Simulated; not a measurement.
# From PBEsol to G0W0: Te2Pt (1T monolayer), part 2 of 2

Wanted: the fundamental gap of Te2Pt (1T monolayer) with a many-body correction, and what it costs.

PBEsol, then G0W0 on it, plane waves, PAW. Known limits of the many-body steps: not at the basis limit; coarse mesh for a sheet; no spin polarisation; d states lean on the start; no spin-orbit coupling.

So far. Step 3 (Bands along the symmetry lines): The gap is indirect, with the least direct gap 0.55 eV higher.

### Step 4. The quasiparticle correction

Now the one-shot GW correction: screening in the RPA, then the self-energy of the levels asked for. This step takes PAW set soft_1 files.

This step: G0W0 on PBEsol, plane waves, PAW; PAW set soft_1.

input.yaml

```yaml
crystal:
  lattice:
    - [3.9298298494, 0.0, 0.0]
    - [-1.9649149247, 3.4033324822, 0.0]
    - [0.0, 0.0, 28.8]
  atoms:
    - { symbol: Pt, position: [0.0, 0.0, 0.5] }
    - { symbol: Te, position: [0.3333333333, 0.6666666667, 0.5483629656] }
    - { symbol: Te, position: [0.6666666667, 0.3333333333, 0.4516370344] }
  periodic: [true, true, false]
kpoints:
  mp_grid: { grid: [6, 6, 1] }
hamiltonian:
  xc: pbesol
  pseudopotentials: { kind: paw, paw: { folder: soft_1 }, xc_functional: pbe }
scf:
  occupations: { method: fixed }
  convergence: { dr2_threshold: 1.0e-10 }
gw:
  n_empty_bands: 458
  ecut_chi: 65.0
  qp_bands: [v2, c2]
  qp_kpoints: band_edges
  screening: { model: contour_deformation }
```

Launch:

```bash
$ dft run input.yaml --threads 4 --pin off --max-ram 17510MiB --backend cpu --events-out ev --progress --plain --runs-dir out
```

Numbers of over 12 decimals in the logs are rounded to 6 here.

The log of the run:

```text
[...]
Crystal: 3 atoms, lattice volume = 385.186 Å³
Basis set: ecut = 420 eV, 7609 PW (Γ)
Bands: 30, of which v1, the nominal top of the filled ones, is band 25 counted from 1 (24 counted from 0)
Symmetry: 12 space group operations
[...]
k-points: 7 of 36
[...]
SCF iter   1: F=—  HF=-26190.065779 eV  |F-HF|=—  |Δ(HF+E_count)|=         —  Δρ=2.66e-2  dr2=2.52e0  ethr=3.10e-3  ⟨swp⟩=6.9  Hψ=1012  notcnv=0  defer=19
[...]
SCF iter  10: F=-26189.513333 eV  HF=-26189.513333 eV  |F-HF|=1.06e-10  |Δ(HF+E_count)|=  9.79e-10  Δρ=1.10e-7  dr2=3.50e-11  ethr=1.00e-12  ⟨swp⟩=21.7  Hψ=1499  notcnv=0
SCF 1 converged in 10 iterations: F = -26189.513333 eV  dr2 = 3.50e-11
[...]
G₀W₀ screening: q 1/7
[... further progress lines ...]
SCF converged after 10 iterations
Free energy (F): -26189.513333 eV
[...]
Internal energy: -26189.513333 eV  (E = F + TS)
E sigma→0 (E₀):  -26189.513333 eV
Fermi energy:    -4.685559 eV
[...]
--- Band table (eV; the first three rows and the last of 7) ---
  k-point 0: bands = [... 21 lower, -6.8088, -5.5427, -4.6856, -4.6856, -2.2400, -2.2400, -0.8389 (-0.8399°), -0.7196, ... 1 higher]
  k-point 1: bands = [... 21 lower, -7.3014, -5.5246, -5.1350, -4.9986, -3.7462, -2.5883, -0.2394, -0.1245, ... 1 higher]
  k-point 2: bands = [... 21 lower, -7.7488, -6.8126, -6.0338, -5.8301, -3.5047, -2.6527, -1.3511, 0.5205, ... 1 higher]
  k-point 6: bands = [... 21 lower, -8.0419, -7.4835, -6.4958, -6.4958, -3.7171, -3.7171, -0.3515, 1.8438, ... 1 higher]
  ° read free of the cell's end (the report's vacuum.weakly_bound_levels)
--- G₀W₀: contour deformation, 7 samples at zero and on the imaginary axis and 1 off it, 36 q-points, 458 empty bands' worth ---
  eigenvalues of the whole cell's RPA ε∞ on this k-mesh (on a slab, of 1 + 4πα/V) = 1.1834, 6.7107, 6.7107; static W/v taken at q = 0 is 0.361156
  gw.qp_kpoints: band_edges: 6 of 7 stored k-points solved, in 1 pass; an edge of the gap read off the rows below is read off those points alone
    valence top: of the k-points left out ik 3 came nearest to being solved in a further pass, in band 25 (counted from 1, as in the quasiparticle table): it holds the edge there only if its correction is more favourable than any solved in that band by at least 1.871 eV; those differ by 0.090 eV
    conduction bottom: of the k-points left out ik 3 came nearest to being solved in a further pass, in band 26 (counted from 1, as in the quasiparticle table): it holds the edge there only if its correction is more favourable than any solved in that band by at least 0.748 eV; those differ by 0.080 eV
    ik  band        ε_KS         Σx   Σc(E_QP)       V_xc       Z   E_QP_lin       E_QP  E_QP is
     0    24     -4.6856   -16.2269     0.7089   -15.4257  0.7034    -4.7782    -4.7778  root
     0    25     -4.6856   -16.2269     0.7089   -15.4257  0.7034    -4.7782    -4.7778  root
     0    26     -2.2400   -15.8971    -2.9935   -19.4128  0.6652    -1.7075    -1.7178  root
     0    27     -2.2400   -15.8971    -2.9935   -19.4128  0.6652    -1.7075    -1.7178  root
     1    24     -5.1350   -14.6184     0.9629   -13.4312  0.6930    -5.3623    -5.3593  root
     1    25     -4.9986   -17.7929     1.1886   -16.4974  0.7014    -5.1060    -5.1054  root
     1    26     -3.7462   -14.9323    -2.4925   -17.9099  0.7050    -3.2459    -3.2611  root
     1    27     -2.5883   -14.8384    -3.0856   -18.4271  0.6670    -2.0735    -2.0852  root
     2    24     -6.0338   -18.8861     1.8710   -16.8695  0.6891    -6.1811    -6.1794  root
     2    25     -5.8301   -17.5649     1.6296   -15.7537  0.6741    -6.0145    -6.0116  root
     2    26     -3.5047   -14.6786    -2.6098   -17.7420  0.6961    -3.0366    -3.0510  root
     2    27     -2.6527   -14.7717    -3.1666   -18.4325  0.6602    -2.1475    -2.1586  root
     4    24     -6.1715   -20.2480     2.0713   -18.0510  0.6836    -6.2986    -6.2972  root
     4    25     -5.1380   -16.8513     1.2733   -15.3960  0.6947    -5.3219    -5.3200  root
     4    26     -3.7725   -13.5968    -2.7069   -16.7488  0.7014    -3.3145    -3.3274  root
     4    27     -3.3509   -14.5842    -2.8194   -17.8905  0.6934    -2.8440    -2.8640  root
     5    24     -6.7076   -19.8480     2.5239   -17.1466  0.6593    -6.8879    -6.8850  root
     5    25     -5.9938   -19.7639     2.1349   -17.4638  0.6781    -6.1593    -6.1590  root
     5    26     -3.7543   -14.0710    -2.6546   -17.1678  0.6988    -3.2992    -3.3120  root
     5    27     -3.0662   -14.6814    -3.1457   -18.3161  0.6726    -2.5591    -2.5771  root
     6    24     -6.4958   -23.5545     3.1209   -20.2973  0.6632    -6.6332    -6.6321  root
     6    25     -6.4958   -23.5545     3.1209   -20.2973  0.6632    -6.6332    -6.6321  root
     6    26     -3.7171   -14.0040    -2.8165   -17.2751  0.6956    -3.2484    -3.2625  root
     6    27     -3.7171   -14.0040    -2.8165   -17.2751  0.6956    -3.2484    -3.2625  root
```

Wall time 2.7 min (4 threads of Arm Neoverse V1, shared host); peak memory 3.1 GiB.

Numbers from this step:

```
bands summed                                 : 483
plane waves in the screening matrix          : 475
q-points in the mesh                         : 36
G0W0 gap on the mesh                         : 1.450 eV
k of the valence top                         : 0, 0, 0
k of the conduction bottom                   : 0.1667, 0.1667, 0
starting gap on the mesh                     : 0.9130 eV
Z at the valence top                         : 0.7034
Z at the conduction bottom                   : 0.7014
least direct G0W0 gap on the computed points : 1.844 eV
```

The gap on the mesh goes from 0.91 eV to 1.45 eV, a correction of +0.54 eV. Between the two edge states, bare exchange in place of the xc potential would open the gap by 3.95 eV, and correlation takes back 3.42 eV. The start differs from the 0.61 eV found before because this mesh misses an edge.

Limits: finite bands, cutoff and mesh; coarse mesh for a sheet; no spin polarisation; d states lean on the start; no spin-orbit coupling. v1 is the top filled band, c1 the lowest empty one. The levels before and after the correction (eV, zero at the valence-band top of each column):

|  | conduction bottom | valence top |
| --- | --- | --- |
| Kohn-Sham | 0.91 | 0.00 |
| G0W0 | 1.45 | 0.00 |

|  | level | occupation | energy (eV) |
| --- | --- | --- | --- |
| Kohn-Sham | Γ v2-v1 | 2 | 0.000 |
| Kohn-Sham | Γ c1-c2 | 0 | 2.446 |
| Kohn-Sham | (0.167 0.167 0) v2 | 2 | -1.486 |
| Kohn-Sham | (0.167 0.167 0) v1 | 2 | -0.452 |
| Kohn-Sham | (0.167 0.167 0) c1 | 0 | 0.913 |
| Kohn-Sham | (0.167 0.167 0) c2 | 0 | 1.335 |
| G0W0 | Γ v2-v1 | 2 | 0.000 |
| G0W0 | Γ c1-c2 | 0 | 3.060 |
| G0W0 | (0.167 0.167 0) v2 | 2 | -1.519 |
| G0W0 | (0.167 0.167 0) v1 | 2 | -0.542 |
| G0W0 | (0.167 0.167 0) c1 | 0 | 1.450 |
| G0W0 | (0.167 0.167 0) c2 | 0 | 1.914 |

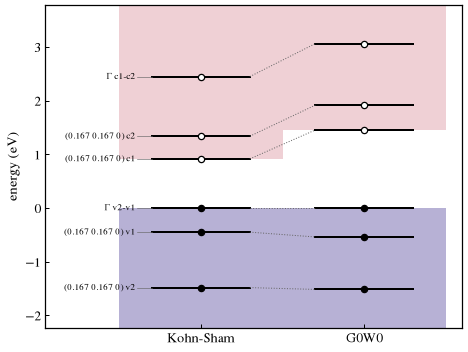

Levels before and after the correction. Shaded: valence and conduction bands. Filled marks are occupied levels, open marks empty ones.

How the two edges are built up, in eV (the quasiparticle level is the starting level plus Σx plus Σc less Vxc):

| run | edge | start | Σx | Σc | Vxc | Z | QP |
| --- | --- | --- | --- | --- | --- | --- | --- |
| G0W0 | valence top | -4.69 | -16.23 | 0.71 | -15.43 | 0.70 | -4.78 |
| G0W0 | conduction bottom | -3.77 | -13.60 | -2.71 | -16.75 | 0.70 | -3.33 |

### Step 5. Spin-orbit coupling

The many-body steps leave out spin-orbit coupling, so its effect is taken from a two-component run, with twice the bands.

This step: DFT, PBEsol with spin-orbit coupling, plane waves, PAW; PAW set soft_1.

input.yaml

```yaml
crystal:
  lattice:
    - [3.9298298494, 0.0, 0.0]
    - [-1.9649149247, 3.4033324822, 0.0]
    - [0.0, 0.0, 28.8]
  atoms:
    - { symbol: Pt, position: [0.0, 0.0, 0.5] }
    - { symbol: Te, position: [0.3333333333, 0.6666666667, 0.5483629656] }
    - { symbol: Te, position: [0.6666666667, 0.3333333333, 0.4516370344] }
  periodic: [true, true, false]
kpoints:
  mp_grid: { grid: [6, 6, 1] }
  band_path:
    path:
      - [0.0, 0.0, 0.0]
      - [0.5, 0.0, 0.0]
      - [0.3333333333, 0.3333333333, 0.0]
      - [0.2333333333, 0.2333333333, 0.0]
      - [0.2, 0.0, 0.0]
    npoints: 1
hamiltonian:
  xc: pbesol
  pseudopotentials: { kind: paw_fr, paw: { folder: soft_1 }, xc_functional: pbe }
scf:
  occupations: { method: fermi_dirac, width: 0.02 }
  n_extra_bands: 10
magnetization:
  noncollinear: true
  spin_orbit: true
output:
  eigenvalues: true
  forces: true
  stress: true
  write_density: true
  write_potential: true
  elf: true
  volumetric_format: npy
```

The log of the run:

```text
[...]
non-collinear run that drives no moment, with spin-orbit: no starting moment large enough to seed its density (crystal.atoms[].spin), no starting occupations that ask for one, no magnetisation constraint and no magnetic field, so the semilocal B_xc is pinned to zero
Crystal: 3 atoms, lattice volume = 385.186 Å³
Basis set: ecut = 420 eV, 7609 PW (Γ), exchange–correlation on 54×54×400 points (8 copies of the dense FFT grid, shifted against one another)
Bands: 60, of which v1, the nominal top of the filled ones, is band 50 counted from 1 (49 counted from 0)
Symmetry: 12 space group operations + 12 with time reversal
[...]
k-points: 7 of 36
Projection manifold: j_resolved (fully-relativistic pseudo-atomic orbitals)
[...]
SCF iter   1: F=—  HF=-26229.396152 eV  |F-HF|=—  |Δ(HF+E_count)|=         —  Δρ=2.81e-2  dr2=2.98e0  dr2_m=0.00e0 (ungated)  ethr=3.10e-3  |M|=0.00e0 ∫|m|=0.00e0 μB  |m|>n=0.0e0 m-floor=0.0e0 τ_xc=0.0e0  β_m=0.30  ⟨swp⟩=17.3  Hψ=1500  notcnv=0
[...]
spin=Noncollinear: Resta preconditioning applied to the charge; magnetization (m_x, m_y, m_z) channels mix plain (no charge-response kernel on spin).
SCF iter   2: F=—  HF=-26228.872115 eV  |F-HF|=—  |Δ(HF+E_count)|=   5.24e-1  Δρ=1.08e-2  dr2=4.44e-1  dr2_m=0.00e0 (ungated)  ethr=3.10e-3  |M|=0.00e0 ∫|m|=0.00e0 μB  |m|>n=0.0e0 m-floor=0.0e0 τ_xc=0.0e0  β_m=0.31  ⟨swp⟩=3.6  Hψ=419  notcnv=0  defer=30
[...]
SCF iter   8: F=-26228.759385 eV  HF=-26228.759385 eV  |F-HF|=2.47e-8  |Δ(HF+E_count)|=   5.71e-7  Δρ=3.51e-6  dr2=2.37e-8  dr2_m=0.00e0 (ungated)  ethr=2.00e-10  |M|=0.00e0 ∫|m|=0.00e0 μB  |m|>n=0.0e0 m-floor=0.0e0 τ_xc=0.0e0  ⟨swp⟩=32.9  Hψ=2444  notcnv=0
SCF 1 converged in 8 iterations: F = -26228.759385 eV  dr2 = 2.37e-8
[...]
SCF converged after 8 iterations
Magnetization: |M| = 0.0000 μB,  M = (+0.0000, +0.0000, +0.0000) μB
Absolute magnetization: 0.0000 μB (∫|m|)
  site 0: m = (+0.0000, +0.0000, +0.0000) μB, |m| = 0.0000 μB  (R = 1.10 Å)
  site 1: m = (+0.0000, +0.0000, +0.0000) μB, |m| = 0.0000 μB  (R = 1.10 Å)
  site 2: m = (+0.0000, +0.0000, +0.0000) μB, |m| = 0.0000 μB  (R = 1.10 Å)
Free energy (F): -26228.759385 eV
[...]
Internal energy: -26228.759384 eV  (E = F + TS)
E sigma→0 (E₀):  -26228.759385 eV
Entropy (-TS):   -0.000000 eV (-0.000 meV/atom)
Fermi energy:    -4.050247 eV
[...]
--- Forces (eV/Å), atoms counted from 1 ---
  atom   1  Pt     0.00000000     0.00000000     0.00000000
  atom   2  Te    -0.00000000    -0.00000000     0.05897392
  atom   3  Te     0.00000000     0.00000000    -0.05897392
  max |Σ_I F_I| component: 5.78e-28 eV/Å
--- 2D stress c σ (N/m, compression-positive) ---
        1.160530      -0.000000       0.000000
       -0.000000       1.160530       0.000000
        0.000000       0.000000       0.000000
  P = ½ c Tr σ = 1.1605 N/m
--- Band table (eV; the first three rows and the last of 7) ---
  k-point 0: bands = [... 46 lower, -4.8547, -4.8547, -4.2737, -4.2737, -2.3842, -2.3842, -2.1035, -2.1035, ... 6 higher]
  k-point 1: bands = [... 46 lower, -5.1426, -5.1426, -4.7623, -4.7623, -3.7279, -3.7279, -2.5930, -2.5930, ... 6 higher]
  k-point 2: bands = [... 46 lower, -6.2714, -6.2714, -5.5807, -5.5807, -3.5041, -3.5041, -2.6447, -2.6447, ... 6 higher]
  k-point 6: bands = [... 46 lower, -6.4665, -6.4665, -6.3901, -6.3901, -3.7458, -3.7458, -3.6768, -3.6768, ... 6 higher]
  ° read free of the cell's end (the report's vacuum.weakly_bound_levels)
```

Elapsed: 18 s, on 4 threads; peak memory 1.5 GiB; 67 s of CPU time.

This step gave:

```
gap                             : 0.2093 eV
valence top at                  : Γ
conduction bottom at            : k = (0.233, 0.233, 0.000)
least direct gap                : 0.9045 eV
cell height                     : 28.80 Å
thickness between outer atoms   : 2.786 Å
ionisation potential (top face) : 4.274 eV
electron affinity (top face)    : 4.064 eV
```

The gap stands −0.40 eV against PBEsol.

With spin-orbit coupling the PBEsol gap goes from 0.612 eV to 0.209 eV, a change of −0.403 eV, read at the same corners and edge points and on the mesh. Added to the G0W0 gap, 1.450 eV, it gives 1.048 eV.

### Step 6. Outcome

```
PBEsol gap                 : 0.61 eV, indirect
G0W0 gap on the mesh       : 1.45 eV, from k = Γ to k = (0.167, 0.167, 0.000)
with the spin-orbit change : 1.05 eV
GW settings                : 6×6×1 mesh, 458 empty bands, screening to 65 eV, PAW set soft_1 files
known limits               : not at the basis limit; coarse mesh for a sheet; no spin polarisation; d states lean on the start
```

In words: The starting gap on the GW mesh lies 0.30 eV above that of the first step, which used other files or more points, so the gap over the zone is lower by roughly that much. The correction moves the gap on the mesh from 0.91 eV to 1.45 eV (+0.54 eV): the valence edge shifts by −0.09 eV and the conduction edge by +0.45 eV on the run's own scale; in a sheet such absolute shifts are far from their band limit. Z is 0.70 and 0.70 at the edges, as usual for well-defined quasiparticles. The GW step took 2.7 min, about 42 times the 3.9 s of the PBEsol step. The run is at finite bands, cutoff and mesh; with a second rung (213 bands and 36 eV gave 1.33 eV, 483 bands and 65 eV 1.45 eV), a line in one over the bands estimates the limit at 1.55 eV on this mesh. The mesh in the plane is coarse for a sheet; gap and any exciton binding can still move on denser ones. The runs have no spin polarisation. For a closed low-spin shell that is the natural state; where a d or f shell is open it is a constraint, and the gap is then not the crystal's own. With d states at the gap, one-shot GW leans hard on its start.

[Paths, hosts, dates, memory and timing lines, banners, echoed tables and standing remarks are left out of the program output.]

[Logs are printed without paths, hosts, clocks, repeated set-up lines and the standing remarks that a program may print on its own settings, such as how far it seeks lower states.]

[Runs of the session that timed out or met a known fault of the program may be left out.]

[Cells called generated may have been cut or substituted from an entry of the Crystallography Open Database or the Materials Project.]

[Hosts, paths, dates, database ids (printed as entryN), source tags and the programs' standing remarks are cut or masked in the printed files.]
